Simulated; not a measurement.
SiHCl2O2 (charge +1): single-point calculation

The run: single-point calculation of SiHCl2O2, charge +1. Method and program: MP2/def2-SVP, RHF.

The geometry was optimised with r2SCAN/def2-SVP.

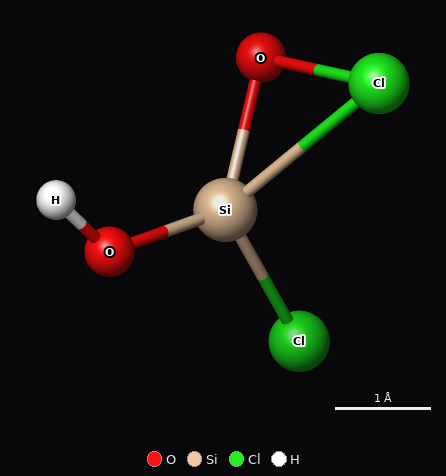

The structure (ball-and-stick view, seen at a tilt). Bond lengths as drawn: Cl–O 1.79 Å, Cl–Si 1.96 to 2.32 Å, H–O 0.97 Å and O–Si 1.58 to 1.67 Å.

**Results in brief**

- outcome: converged
- total energy: −1358.194691 hartree
- SCF energy: −1357.469655 hartree
- MP2 energy: −1358.194691 hartree
- correlation energy: −0.725036 hartree
- basis functions: 87
- SCF solution under orbital rotations: stable
- hardware: 1 thread of Arm Neoverse V1, 24 GiB of memory available, shared host
- wall time: 1.7 s
- peak memory: 0.14 GiB

**Input file**
```yaml
crystal:
  periodic: [false, false, false]
  atoms:
    - symbol: O
      position_ang: [-1.013697, 0.754913, 0.911838]
    - symbol: Si
      position_ang: [-0.255011, -0.236389, -0.190160]
    - symbol: O
      position_ang: [1.121928, -0.947083, 0.133227]
    - symbol: Cl
      position_ang: [-1.235855, -0.898761, -1.753996]
    - symbol: Cl
      position_ang: [-0.289787, 2.081092, -0.039885]
    - symbol: H
      position_ang: [1.714423, -0.817872, 0.892774]
basis:
  gaussian: {orbitals: def2-SVP}
total_charge: 1
correlation: {method: mp2, frozen_orbitals: {Cl: 5, H: 0, O: 1, Si: 5}}
```

Command:
```bash
dft run molecule.yaml --threads 1 --pin off --max-ram 3480MiB --events-out events.jsonl --progress --plain --runs-dir runs
```

**The program's output**
```
Functional definition: HF
  name "HF"
  exchange = exact_x
  correlation = 0
791 factors; integrals over basis functions are off by at most 6.8e-4 eV
mean field evaluation 1: about -36933.8334 eV, gradient 5.1e1 eV
mean field evaluation 2: about -36933.8381 eV, gradient 5.1e1 eV
mean field evaluation 4: about -36938.5971 eV, gradient 3.3e0 eV
mean field evaluation 8: about -36938.6304 eV, gradient 3.3e-1 eV
mean field evaluation 16: about -36938.6037 eV, gradient 1.7e0 eV
mean field -36938.63109383 eV, -1357.4696547950 hartree, gradient 3.8e-6 eV, S^2 0.000000; 1 other end points of the search recorded, 0 dependent functions left out
17 core orbitals not correlated: weight in the atoms' cores, before any rotation towards them, 1.000 or more for the frozen orbitals, at most 0.000 for the correlated occupied ones
reference -36938.63109383 eV, -1357.4696547950 hartree; 15, 15 occupied and 55, 55 virtual orbitals, 791 factors
second order -19.72923621 eV of doubles, -0.00000000 eV of singles
Total energy: -36958.36033004 eV, -1358.1946908526 hartree
```
